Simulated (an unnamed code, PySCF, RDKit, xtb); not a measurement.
# Solving [ZnGeNH4]+, step by step

Given the formula [ZnGeNH4]+ (charge +1) and nothing else, which arrangement of the atoms is the most stable in the gas at 298.15 K, and what are its properties?

The funnel: GFN2-xTB relaxations, single points with a density functional, relaxations at B3LYP-D3(BJ)/def2-SVP, harmonic vibrations, and a last energy at a higher level. All values are calculated.

7 further runs of the same task are left out: 7 set aside as unsound or not needed.

## 1. Possible bonding patterns

All bonding patterns within simple valence rules are listed by program: one Lewis structure each, at most two rings and one unusual centre or charged pair. O–O, O–halogen and N–halogen bonds and N–N–N chains are not drawn. That gives 13 candidates.

```
label                SMILES     spin
 c055       [NH3+][Zn][GeH]  singlet
 c156   [NH2+]=[Ge+][ZnH2-]  singlet
 c285     [NH2+]=[GeH][ZnH]  singlet
 c311       [NH3+][Ge][ZnH]  triplet
 c374      [NH2][Zn][GeH2+]  singlet
 c388     [ZnH][NH+]=[GeH2]  singlet
 c401       [NH3+][Zn][GeH]  triplet
 c650    [NH2+]1[Zn][GeH2]1  singlet
 c672   [ZnH2-][NH+]=[GeH+]  singlet
 c687       [NH3+][Ge][ZnH]  singlet
 c695      [ZnH][NH2+][GeH]  triplet
 c722  [NH2+]1[ZnH-][GeH+]1  singlet
 c966      [ZnH][NH2+][GeH]  singlet
```

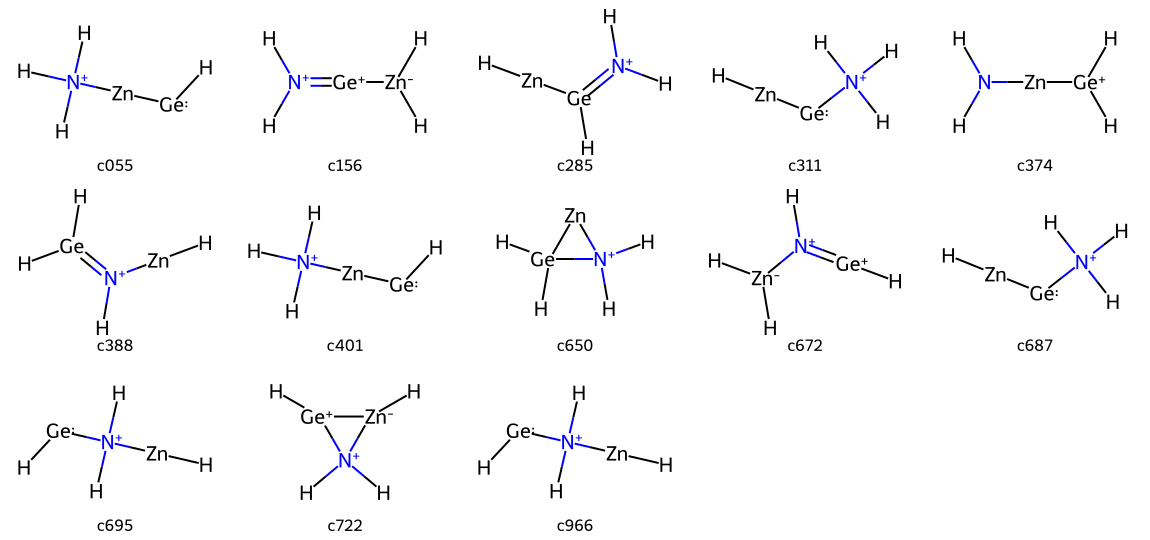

Structural formulas of the candidates.

Candidates are built by distance geometry, with a force field where one applies, in up to four conformers (letters a to d). 16 starts with atoms placed at random are added, to find patterns that the rules miss.

## 2. First filter: tight binding

All 32 starts are relaxed the same way. One of them, c306 (atoms placed at random), in full:

Contents of start.xyz:

```xyz
7
c306
Ge    -1.778170     0.674240    -1.135550
N      0.111200    -2.078340     0.864340
Zn     0.930680    -0.935740    -1.349650
H      1.796500     0.104410    -1.123640
H     -0.362820    -1.014450     1.325080
H      0.492130    -0.566000     0.351360
H     -1.123590    -0.274710     0.061490
```

Started as:

```
$ xtb start.xyz --gfn 2 --opt --chrg 1
```

The program printed, cut to the lines that bear on the results:

```text
* xtb version 6.7.1
[...]
          :  # basis functions                  22          :
[...]
          :  # electrons                        14          :
[...]
          :  Hamiltonian                  GFN2-xTB          :
[...]
          :  net charge                          1          :
          :  unpaired electrons                  0          :
[...]
   *** convergence criteria satisfied after 66 iterations ***
[...]
   *** GEOMETRY OPTIMIZATION CONVERGED AFTER 31 ITERATIONS ***
[...]
   *** convergence criteria satisfied after 3 iterations ***
[...]
         ::                     SUMMARY                     ::
         :::::::::::::::::::::::::::::::::::::::::::::::::::::
         :: total energy              -7.017369019188 Eh    ::
         :: gradient norm              0.000614787557 Eh/a0 ::
         :: HOMO-LUMO gap              2.812389045161 eV    ::
         ::.................................................::
         :: SCC energy                -7.060132172693 Eh    ::
         :: -> isotropic ES            0.122209470441 Eh    ::
         :: -> anisotropic ES         -0.006116890109 Eh    ::
         :: -> anisotropic XC          0.003394248906 Eh    ::
         :: -> dispersion             -0.003024690799 Eh    ::
         :: repulsion energy           0.042763153506 Eh    ::
         :: add. restraining           0.000000000000 Eh    ::
         :: total charge               1.000000000000 e     ::
         :::::::::::::::::::::::::::::::::::::::::::::::::::::
[...]
         7        2.0000           -0.5814048             -15.8208 (HOMO)
         8                         -0.4780514             -13.0084 (LUMO)
[...]
          | TOTAL ENERGY               -7.017369019188 Eh   |
          | GRADIENT NORM               0.000614787557 Eh/α |
          | HOMO-LUMO GAP               2.812389045161 eV   |
           -------------------------------------------------
[...]
```

## 3. Distinct minima at GFN2-xTB

31 of the 32 relaxations converged; 13 ended on a minimum already found. 18 distinct structures remain:

```
label             start            SMILES after     spin  energy (kcal/mol)           note
 c358            random        [NH3][GeH][Zn] ‡  singlet                0.0               
 c259  random and drawn  [H][H].[NH2][Ge][Zn] ‡  singlet                6.3     fell apart
 c404            random      [NH2][Ge].[ZnH2] ‡  singlet                6.9     fell apart
 c438            random   [H].[NH2][Ge].[ZnH] ‡  singlet               13.1     fell apart
c966a  drawn and random        [ZnH][NH2+][GeH]  singlet               14.4               
c722a             drawn        [ZnH][NH2+][GeH]  singlet               14.4  bonds changed
c374a             drawn       [NH3].[Zn][GeH] ‡  singlet               14.8  loosely bound
 c306            random        [ZnH][NH2+][GeH]  singlet               15.9               
 c475            random  [H][H].[ZnH][NH][Ge] ‡  singlet               18.9  loosely bound
c388a             drawn  [H][H].[ZnH][NH][Ge] ‡  singlet               19.3     fell apart
 c297            random  [H][H].[ZnH][NH][Ge] ‡  singlet               20.2     fell apart
c650a             drawn       [NH2][GeH2][Zn] ‡  singlet               20.5               
c687a             drawn         [NH3+][Ge][ZnH]  singlet               34.6               
 c090            random       [ZnH][NH+]=[GeH2]  singlet               39.2               
 c168            random  [H][H].[Zn][NH][GeH] ‡  singlet               57.6  loosely bound
c311a             drawn         [NH3+][Ge][ZnH]  triplet               58.3               
c401b             drawn       [NH3].[Zn][GeH] ‡  triplet               65.9  loosely bound
c695a             drawn       [NH2+]=[GeH][ZnH]  triplet               71.8  bonds changed
```

‡ marks the bonded skeleton alone, with all bonds drawn single: no Lewis structure was assigned that passes a check against the bond lengths.

GFN2-xTB has no spin polarisation, so it can't rank spin states and is rough for open shells.

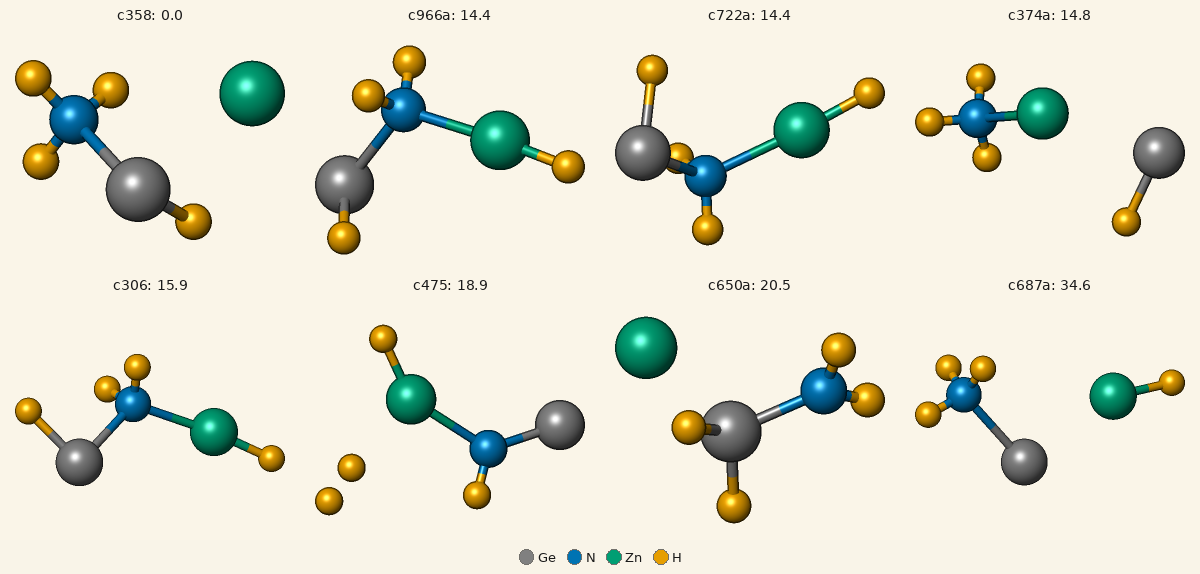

The 8 lowest minima that did not fall apart, with their GFN2-xTB energies in kcal/mol.

## 4. Single points on the low minima

A choice of the minima (the low ones first, few conformers of a pattern, up to a cap) and the lowest that fell apart get a single point at r2SCAN-D4/def2-SVP on the tight-binding geometry, and one at HF/STO-3G for comparison. The lowest singlets are also tried as triplets at the same geometry (label ending in t). Within 25 kcal/mol but not screened, among others: c306. The first, c358:

Contents of input.yaml:

```yaml
crystal:
  periodic: [false, false, false]
  atoms:
    - symbol: Ge
      position_ang: [-0.140123, 1.741258, 0.062764]
    - symbol: "N"
      position_ang: [-0.802087, -0.013958, 1.177049]
    - symbol: Zn
      position_ang: [-0.392896, 0.859867, -2.243649]
    - symbol: H
      position_ang: [-0.381914, 0.075247, 2.105956]
    - symbol: H
      position_ang: [-1.814622, -0.056744, 1.307862]
    - symbol: H
      position_ang: [-0.489665, -0.907995, 0.794450]
    - symbol: H
      position_ang: [1.286417, 1.023895, 0.039658]
basis:
  gaussian:
    orbitals: def2-SVP
total_charge: 1
hamiltonian:
  xc: r2scan
  dispersion: d4
scf:
  lower_state_search: off
```

Started as:

```
$ dft run input.yaml --threads 2 --pin off --max-ram 4350MiB --events-out events.jsonl --progress --plain --runs-dir runs
```

The program printed, cut to the lines that bear on the results:

```text
Warning: RAYON_NUM_THREADS=2 ignored (pool sized by the plan → 2); use --threads N
Functional definition: r2SCAN
  name "r2SCAN"
[...]
1113 factors; their error is unknown
[...]
mean field -106469.97960669 eV, -3912.6995826016 hartree, gradient 5.0e-6 eV, S^2 0.000000; 0 other end points of the search recorded, 0 dependent functions left out
reference -106469.97961982 eV, -3912.6995830843 hartree; 36, 36 occupied and 61, 61 virtual orbitals, 1113 factors
Total energy: -106470.00815509 eV, -3912.7006317359 hartree
Checks for a lower state left out: stability, starts, cluster_reference, orbital_swaps, neighbouring_geometries, increment
```

It took 1.9 s on 2 threads of Arm Neoverse V1, shared host.

Relative energies in kcal/mol, each column from its lowest structure that stays in one piece:

```
 label                  SMILES     spin  GFN2-xTB  HF/STO-3G  r2SCAN-D4/def2-SVP
  c358        [NH3][GeH][Zn] ‡  singlet       0.0       22.8                 0.0
 c650a       [NH2][GeH2][Zn] ‡  singlet      20.5        0.0                10.9
 c374a       [NH3].[Zn][GeH] ‡  singlet      14.8       36.0                11.6
 c966a        [ZnH][NH2+][GeH]  singlet      14.4       59.7                15.1
 c722a        [ZnH][NH2+][GeH]  singlet      14.4       59.8                15.2
  c259  [H][H].[NH2][Ge][Zn] ‡  singlet       6.3       61.7                28.6
  c475  [H][H].[ZnH][NH][Ge] ‡  singlet      18.9       88.0                38.0
c374at       [NH3].[Zn][GeH] ‡  triplet         –          –                39.3
 c358t        [NH3][GeH][Zn] ‡  triplet         –          –                44.8
c650at       [NH2][GeH2][Zn] ‡  triplet         –          –                60.4
```

‡ marks the bonded skeleton alone, with all bonds drawn single: no Lewis structure was assigned that passes a check against the bond lengths.

Measured from c358, GFN2-xTB misplaces c475 by 19 kcal/mol against r2SCAN-D4/def2-SVP, so minima dropped on its energies alone could hide the lowest isomer.

## 5. A second chance for lost patterns

Some ordinary bonding patterns rearranged or fell apart under GFN2-xTB. Their starts are relaxed at r2SCAN-D4/def2-SVP instead (label ending in r). The first, c374ar:

Contents of input.yaml:

```yaml
crystal:
  periodic: [false, false, false]
  atoms:
    - {symbol: Ge, position_ang: [3.221599, 0.399809, -2.023299]}
    - {symbol: "N", position_ang: [0.110328, 1.378972, 0.184372]}
    - {symbol: Zn, position_ang: [1.248279, 1.438260, -0.583021]}
    - {symbol: H, position_ang: [0.100122, 1.909972, -0.762309]}
    - {symbol: H, position_ang: [-0.141317, 0.431521, -0.034001]}
    - {symbol: H, position_ang: [1.430825, -0.086048, -2.416696]}
    - {symbol: H, position_ang: [1.438941, -0.067555, -2.384826]}
basis:
  gaussian: {orbitals: def2-SVP}
total_charge: 1
hamiltonian: {xc: {name: r2SCAN}, dispersion: d4}
scf: {lower_state_search: off}
relax: {f_tol: 0.01}
```

Started as:

```
$ dft run input.yaml --threads 2 --pin off --max-ram 4350MiB --events-out events.jsonl --progress --plain --runs-dir runs
```

The program printed, cut to the lines that bear on the results:

```text
Warning: RAYON_NUM_THREADS=2 ignored (pool sized by the plan → 2); use --threads N
[...]
Functional definition: r2SCAN
  name "r2SCAN"
[...]
1110 factors; their error is unknown
[...]
mean field -106118.60674897 eV, -3899.7868682496 hartree, gradient 8.5e-6 eV, S^2 0.000000; 0 other end points of the search recorded, 0 dependent functions left out
[...]
reference -106118.60676210 eV, -3899.7868687321 hartree; 36, 36 occupied and 61, 61 virtual orbitals, 1110 factors
[...]
Atom 3 at    -1.113116     1.597077    -0.246115 Å, force     0.004768    -0.000897     0.002034 eV/Å
Atom 4 at    -0.189326     1.629312     1.138166 Å, force    -0.001284    -0.000691    -0.002864 eV/Å
Atom 5 at     2.533965    -0.157364    -3.459911 Å, force    -0.003513     0.001283    -0.000576 eV/Å
Atom 6 at     1.852281     0.137238    -3.018803 Å, force     0.001783    -0.001937    -0.003837 eV/Å
Dipole moment:    -0.005243    -0.049358    -0.236236 e Å
Checks for a lower state left out: stability, starts, cluster_reference, orbital_swaps, neighbouring_geometries, increment
```

Wall time 69 s (2 threads of Arm Neoverse V1, shared host).

Energies at r2SCAN-D4/def2-SVP after that relaxation, from the lowest structure of the screen (which was not relaxed at this level):

```
 label                   SMILES     spin  energy (kcal/mol)
c374ar  [NH2][Zn][Ge]1[H][H]1 ‡  singlet               54.8
```

‡ marks the bonded skeleton alone, with all bonds drawn single: no Lewis structure was assigned that passes a check against the bond lengths.

## 6. Relaxing the best candidates

5 candidates are relaxed at B3LYP-D3(BJ)/def2-SVP (chosen among the lowest in one piece). The first, c358:

Contents of input.yaml:

```yaml
crystal:
  periodic: [false, false, false]
  atoms:
    - {symbol: Ge, position_ang: [-0.140123, 1.741258, 0.062764]}
    - {symbol: N, position_ang: [-0.802087, -0.013958, 1.177049]}
    - {symbol: Zn, position_ang: [-0.392896, 0.859867, -2.243649]}
    - {symbol: H, position_ang: [-0.381914, 0.075247, 2.105956]}
    - {symbol: H, position_ang: [-1.814622, -0.056744, 1.307862]}
    - {symbol: H, position_ang: [-0.489665, -0.907995, 0.794450]}
    - {symbol: H, position_ang: [1.286417, 1.023895, 0.039658]}
basis:
  gaussian: {orbitals: def2-SVP}
hamiltonian: {xc: {name: B3LYP}, dispersion: d3bj}
relax: {f_tol: 0.003}
total_charge: 1
scf: {lower_state_search: off}
```

Started as:

```
$ dft run input.yaml --threads 2 --pin off --max-ram 4350MiB --events-out events.jsonl --progress --plain --runs-dir runs
```

The program printed, cut to the lines that bear on the results:

```text
Warning: RAYON_NUM_THREADS=2 ignored (pool sized by the plan → 2); use --threads N
[...]
Functional definition: B3LYP
  name "B3LYP"
[...]
1018 factors; integrals over basis functions are off by at most 3.2e-4 eV
[...]
mean field -106474.36973213 eV, -3912.8609167357 hartree, gradient 2.5e-6 eV, S^2 0.000000; 0 other end points of the search recorded, 0 dependent functions left out
[...]
Atom 3 at    -0.453032     0.055948     2.149064 Å, force    -0.000151     0.000086     0.000410 eV/Å
Atom 4 at    -1.812268    -0.059284     1.230612 Å, force    -0.000212     0.000047     0.000191 eV/Å
Atom 5 at    -0.446205    -0.899403     0.814736 Å, force     0.000125    -0.000356    -0.000133 eV/Å
Atom 6 at     1.344435     1.045424     0.049377 Å, force     0.000372     0.000037     0.000017 eV/Å
Dipole moment:    -0.334915    -0.749794     0.367728 e Å
Checks for a lower state left out: stability, starts, cluster_reference, orbital_swaps, neighbouring_geometries, increment
```

It took 20 s on 2 threads of Arm Neoverse V1, shared host.

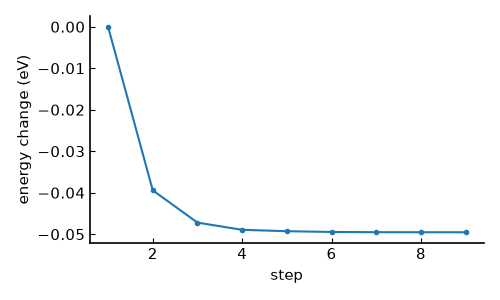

Energy along the run, all evaluated steps.

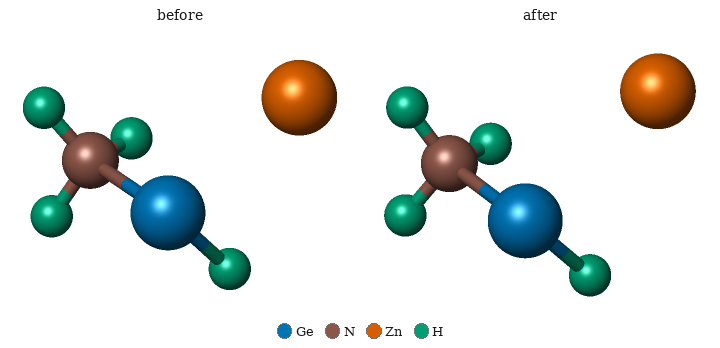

Before and after, at one scale.

After the run. Bond lengths: Ge1–N2 2.177 Å, Ge1–Zn3 2.634 Å, N2–H4 1.027 Å, N2–H5 1.025 Å, N2–H6 1.025 Å, Ge1–H7 1.598 Å. Angles: N2–Ge1–Zn3 96.2°, Ge1–N2–H4 107.6°, Ge1–N2–H5 112.9°, Ge1–N2–H6 115.2°, N2–Ge1–H7 87.1°, Zn3–Ge1–H7 86.4°, H4–N2–H5 106.5°, H4–N2–H6 106.2°, H5–N2–H6 107.8°.

## 7. Ranking at B3LYP-D3(BJ)/def2-SVP

```
label     spin  r2SCAN-D4/def2-SVP (kcal/mol)  B3LYP-D3(BJ)/def2-SVP, relaxed (kcal/mol)  time                           note
 c358  singlet                            0.0                                        0.0  20 s                               
c374a  singlet                           11.6                                        5.1  23 s  rearranged to [NH3+][Zn][GeH]
c650a  singlet                           10.9                                       15.3  13 s                               
c722a  singlet                           15.2                                       17.8  24 s          same minimum as c966a
c966a  singlet                           15.1                                       17.8  25 s
```

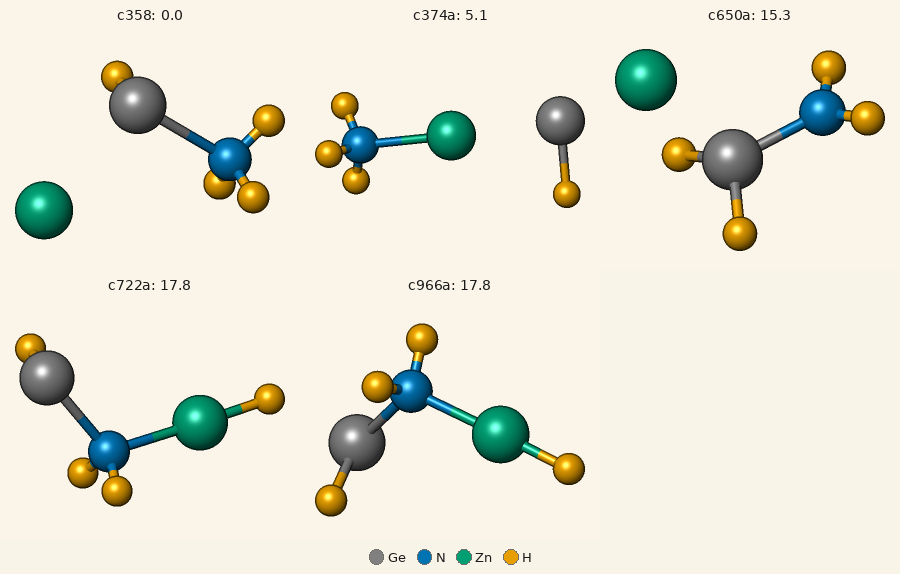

The relaxed structures, with energies at B3LYP-D3(BJ)/def2-SVP in kcal/mol.

## 8. Are they minima? Harmonic frequencies

The lowest few in one piece go on as finalists (c966a drops out). Harmonic vibrations at B3LYP-D3(BJ)/def2-SVP test each finalist and give the zero-point energy and the thermal terms. The first, c358:

Contents of input.yaml:

```yaml
crystal:
  periodic: [false, false, false]
  atoms:
    - symbol: Ge
      position_ang: [-0.082955, 1.760772, 0.123503]
    - symbol: N
      position_ang: [-0.789651, -0.006005, 1.180436]
    - symbol: Zn
      position_ang: [-0.495213, 0.824118, -2.303639]
    - symbol: H
      position_ang: [-0.453032, 0.055948, 2.149064]
    - symbol: H
      position_ang: [-1.812268, -0.059284, 1.230612]
    - symbol: H
      position_ang: [-0.446205, -0.899403, 0.814736]
    - symbol: H
      position_ang: [1.344435, 1.045424, 0.049377]
basis:
  gaussian: {orbitals: def2-SVP}
total_charge: 1
hamiltonian: {xc: {name: B3LYP}, dispersion: d3bj}
scf: {lower_state_search: off}
phonons: {}
```

Started as:

```
$ dft run input.yaml --threads 2 --pin off --max-ram 4350MiB --events-out events.jsonl --progress --plain --runs-dir runs
```

The program printed, cut to the lines that bear on the results:

```text
Warning: RAYON_NUM_THREADS=2 ignored (pool sized by the plan → 2); use --threads N
Functional definition: B3LYP
  name "B3LYP"
[...]
1018 factors; integrals over basis functions are off by at most 3.3e-4 eV
[...]
mean field -106474.40743239 eV, -3912.8623021949 hartree, gradient 3.3e-6 eV, S^2 0.000000; 0 other end points of the search recorded, 0 dependent functions left out
[...]
Atom 5 at    -0.446205    -0.899403     0.814736 Å, force     0.000143    -0.000391    -0.000157 eV/Å
Atom 6 at     1.344435     1.045424     0.049377 Å, force     0.000372     0.000048     0.000027 eV/Å
Dipole moment:    -0.334914    -0.749793     0.367726 e Å
Vibrations: 98.25 115.92 152.34 357.12 435.64 562.36 643.66 805.17 1282.20 1620.04 1623.42 1922.97 3431.79 3527.58 3551.98 cm⁻¹, zero-point energy 1.247928 eV
Checks for a lower state left out: stability, starts, cluster_reference, orbital_swaps, neighbouring_geometries, increment
```

Wall time 76 s (2 threads of Arm Neoverse V1, shared host).

## 9. Thermal terms of the finalists

At 298.15 K and 1 atm, ideal gas, rigid rotor and harmonic oscillator:

```
label             SMILES     spin  point group  lowest mode (cm⁻¹)  zero-point (kcal/mol)  G − E (kcal/mol)
 c358   [NH3][GeH][Zn] ‡  singlet           C1                  98                   28.8               8.6
c374a    [NH3+][Zn][GeH]  singlet           C1                  6i                   27.7               7.8
c650a  [NH2][GeH2][Zn] ‡  singlet           Cs                 125                   26.3               7.2
```

Chiral structures get −RT ln 2 for their mirror image.

‡ marks the bonded skeleton alone, with all bonds drawn single: no Lewis structure was assigned that passes a check against the bond lengths.

c374a keeps an imaginary mode, a small one that points to a nearly free motion; the harmonic terms are rough for it.

## 10. The final energy

Each finalist gets a single point at CCSD(T)/def2-TZVP.

c358, CCSD(T)/def2-TZVP:

Contents of input.yaml:

```yaml
basis:
  gaussian: {orbitals: def2-TZVP}
crystal:
  periodic: [false, false, false]
  atoms:
    - {symbol: Ge, position_ang: [-0.082955, 1.760772, 0.123503]}
    - {symbol: N, position_ang: [-0.789651, -0.006005, 1.180436]}
    - {symbol: Zn, position_ang: [-0.495213, 0.824118, -2.303639]}
    - {symbol: H, position_ang: [-0.453032, 0.055948, 2.149064]}
    - {symbol: H, position_ang: [-1.812268, -0.059284, 1.230612]}
    - {symbol: H, position_ang: [-0.446205, -0.899403, 0.814736]}
    - {symbol: H, position_ang: [1.344435, 1.045424, 0.049377]}
total_charge: 1
correlation: {method: ccsd_t, frozen_orbitals: {Ge: 9, "N": 1, Zn: 5, H: 0}}
```

Started as:

```
$ dft run input.yaml --threads 2 --pin off --max-ram 4350MiB --events-out events.jsonl --progress --plain --runs-dir runs
```

The program printed, cut to the lines that bear on the results:

```text
Warning: RAYON_NUM_THREADS=2 ignored (pool sized by the plan → 2); use --threads N
Functional definition: HF
  name "HF"
[...]
1131 factors; integrals over basis functions are off by at most 1.6e-3 eV
[...]
mean field -106389.77574328 eV, -3909.7521449854 hartree, gradient 1.5e-6 eV, S^2 0.000000; 0 other end points of the search recorded, 0 dependent functions left out; unrestricted orbitals would lower it
15 core orbitals not correlated, not the lowest: weight in the atoms' cores, before any rotation towards them, 1.000 or more for the frozen orbitals, at most 0.000 for the correlated occupied ones
reference -106389.77574328 eV, -3909.7521449854 hartree; 21, 21 occupied and 115, 115 virtual orbitals, 1131 factors
second order -30.04115775 eV of doubles, -0.00000000 eV of singles
cycle   1  -27.08738132 eV  change     3.0e0 eV  update   1.5e-1
[...]
cycle  12  -28.50845786 eV  change   -4.6e-5 eV  update   1.5e-5
perturbative correction -0.81073279 eV, -0.0297938804 hartree
Total energy: -106419.09493392 eV, -3910.8296053682 hartree
```

Run time: 74 s. Hardware: 2 threads of Arm Neoverse V1, shared host; peak memory 1.2 GiB.

(Continued in part 2 of 2.)
